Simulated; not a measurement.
# Charge states of V_N in GaN

An N vacancy (V_N) in GaN (F4̄3m), in a supercell of 54 atoms, by HSE06, at geometries from r²SCAN. Zero on the horizontal axis is the valence edge.

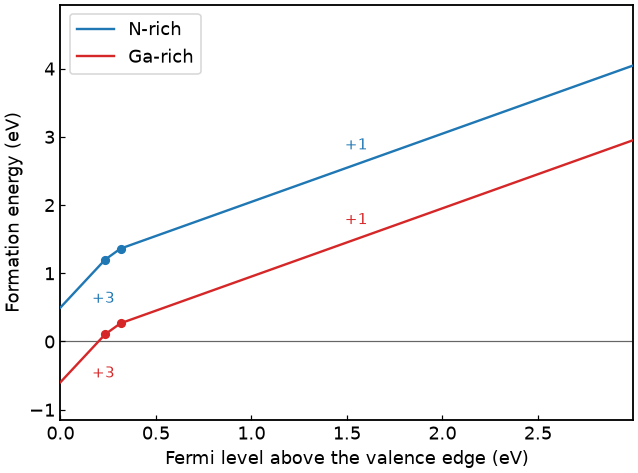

From the valence edge to the conduction edge the lowest charge state goes +3 → +2 → +1. The transition levels are ε(+3/+2) = 0.23 eV and ε(+2/+1) = 0.31 eV, counted from the valence edge. ε(+1/0) lies less than 0.2 eV outside the gap, too little to rule it out inside. The range of +2 is narrower than the shift that the finite-size corrections give these levels, so it is uncertain. Going from N-rich to Ga-rich conditions lowers all formation energies by 1.09 eV and leaves the transition levels where they are. Under Ga-rich conditions the energy falls below zero for some positions of the Fermi level, where the crystal would take up the defect by itself. Compounds other than the host aren't considered in these limits. Charge states from +3 to −1 were run. Charged states carry corrections for the periodic images and the potential's zero, of up to 1.38 eV. The gap is 3.00 eV in HSE06.

Values given without a source come from calculations.

Wall times in the study that this comes from, which may hold more runs than are used here, on shared hosts:

| run | level | formula | atoms | charge | k-mesh | cutoff | hardware | wall time |
| --- | --- | --- | --- | --- | --- | --- | --- | --- |
| SCF | HSE06 | Ga27N26 | 53 | -1 | 2×2×2 | 420 eV | 1 × NVIDIA GB200 (shared by up to 2 runs) with 32 threads of Arm Neoverse V2 | 17 s |
| SCF and fields at the nuclei | HSE06, spin-polarised | Ga27N26 | 53 | 0 | 2×2×2 | 420 eV | 1 × NVIDIA GB200 (shared by up to 2 runs) with 32 threads of Arm Neoverse V2 | 37 s |
| SCF | HSE06 | Ga27N26 | 53 | +1 | 2×2×2 | 420 eV | 1 × NVIDIA GB200 (shared by up to 2 runs) with 32 threads of Arm Neoverse V2 | 13 s |
| SCF and fields at the nuclei | HSE06, spin-polarised | Ga27N26 | 53 | +2 | 2×2×2 | 420 eV | 1 × NVIDIA GB200 (shared by up to 2 runs) with 32 threads of Arm Neoverse V2 | 30 s |
| SCF | HSE06 | Ga27N26 | 53 | +3 | 2×2×2 | 420 eV | 1 × NVIDIA GB200 (shared by up to 2 runs) with 32 threads of Arm Neoverse V2 | 13 s |
| SCF | HSE06 | GaN | 54 | 0 | 2×2×2 | 420 eV | 1 × NVIDIA GB200 (shared by up to 2 runs) with 32 threads of Arm Neoverse V2 | 8.3 s |
| SCF | HSE06 | GaN | 2 | 0 | 8×8×8 | 420 eV | 1 × NVIDIA GB200 (shared by up to 2 runs) with 32 threads of Arm Neoverse V2 | 4.2 s |
| place-levels (post-processing) | HSE06 | Ga27N26 | 53 | 0 | – | – | 32 threads of Arm Neoverse V2 | 0.3 s |

Each time is that of one step. Some steps read the files of earlier runs, which need not all be listed here.
